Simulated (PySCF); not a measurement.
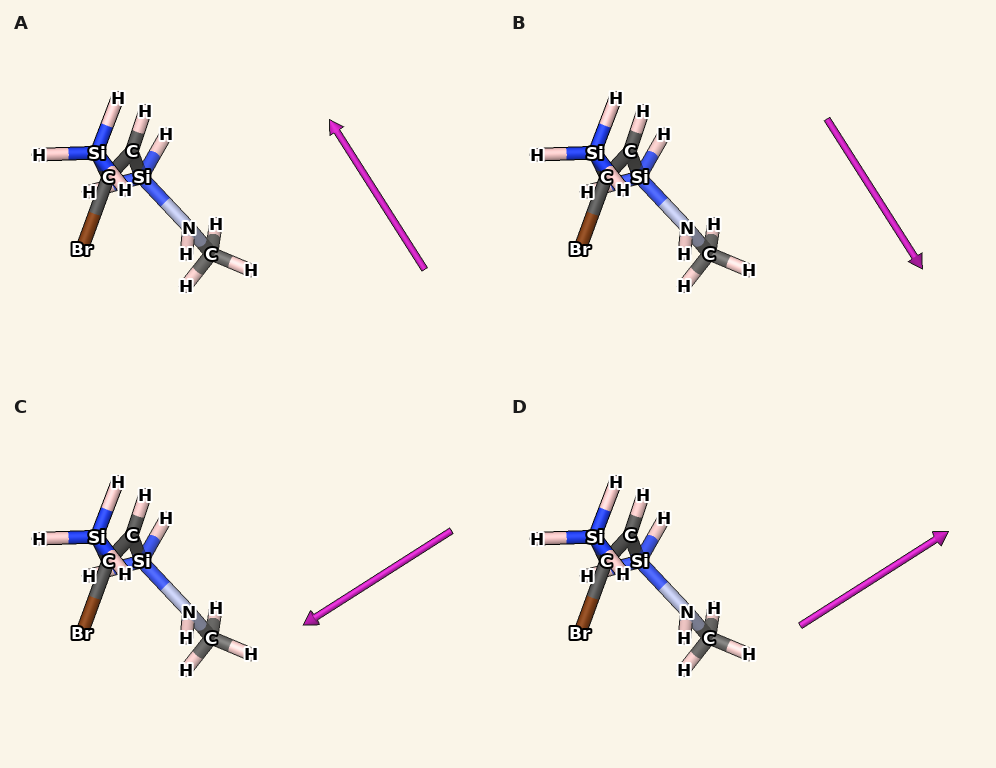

The same molecule four times, each with an arrow. Computed geometry: GFN2-xTB optimisation. No frequency run is at hand to confirm it as a minimum. Level of theory: B3LYP/def2-SVPD, gas phase (PySCF 2.14.0).

> Which arrow points along the dipole moment, from the negative to the positive end?

D. The dipole moment is 0.76 D.

The geometry is semi-empirical. Around Br, Si such bond lengths and angles can be off by a tenth of an ångström or more and by several degrees, and values that hang on the shape move with them.

The TDDFT B3LYP/def2-SVPD run behind this (17 atoms in its input) took 1.8 min of wall time on one thread of Intel Xeon at 2.7 GHz, with a peak memory of 0.99 GiB. The host was shared, so the time is rough.
